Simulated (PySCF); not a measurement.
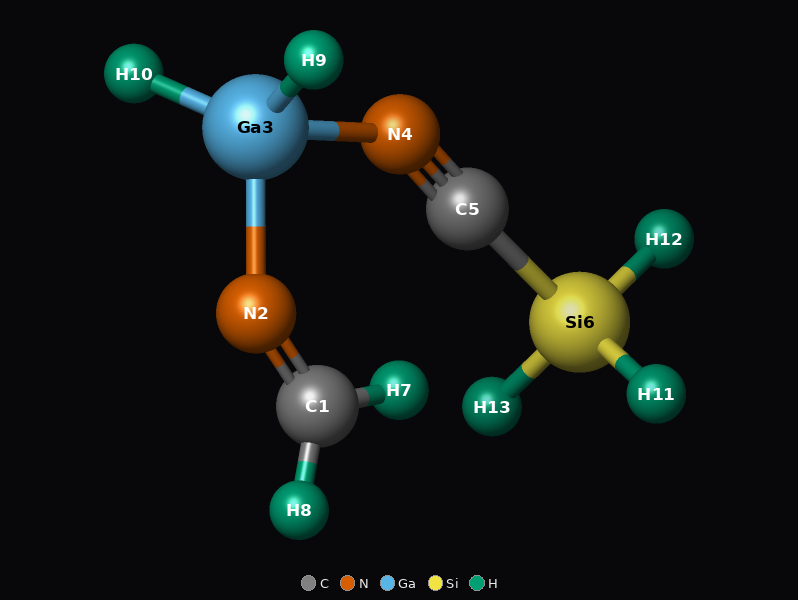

The computed structure is the end point of a GFN2-xTB optimisation. No frequency run is at hand to confirm it as a minimum. Method: B3LYP/pcJ-1 (pcSseg-1 on Ga) indirect spin-spin coupling, non-relativistic, gas phase (PySCF 2.14.0). Isotopes: 13C, 1H, 15N, 29Si.

Give the spin–spin coupling constants of these pairs, with the number of bonds between them: N4/C5, C5/Si6, Si6/H12, Si6/H11, Si6/H13, N2/N4, N2/H8, N2/H10, N4/H10, N4/H9, N2/C5, N4/H13, N4/H11.

```json
{"pair": "N4, C5", "bonds apart": "1", "J (Hz)": "−23.8"}
{"pair": "C5, Si6", "bonds apart": "1", "J (Hz)": "−70.3"}
{"pair": "Si6, H12", "bonds apart": "1", "J (Hz)": "−239.8"}
{"pair": "Si6, H11", "bonds apart": "1", "J (Hz)": "−257.6"}
{"pair": "Si6, H13", "bonds apart": "1", "J (Hz)": "−257.7"}
{"pair": "N2, N4", "bonds apart": "2", "J (Hz)": "0.5"}
{"pair": "N2, H8", "bonds apart": "2", "J (Hz)": "−8.1"}
{"pair": "N2, H10", "bonds apart": "2", "J (Hz)": "−7.2"}
{"pair": "N4, H10", "bonds apart": "2", "J (Hz)": "−7.1"}
{"pair": "N4, H9", "bonds apart": "2", "J (Hz)": "−7.1"}
{"pair": "N2, C5", "bonds apart": "3", "J (Hz)": "−1.0"}
{"pair": "N4, H13", "bonds apart": "3", "J (Hz)": "−1.3"}
{"pair": "N4, H11", "bonds apart": "3", "J (Hz)": "−1.3"}
```

The geometry is semi-empirical. Around Ga, Si such bond lengths and angles can be off by a tenth of an ångström or more and by several degrees, and values that hang on the shape move with them.

Run time: the PySCF run behind this (13 atoms in its input) took 2.4 min (wall time) on one thread of Arm Neoverse N1, with a peak memory of 1 GiB. The host was shared with other jobs, which can slow a run.
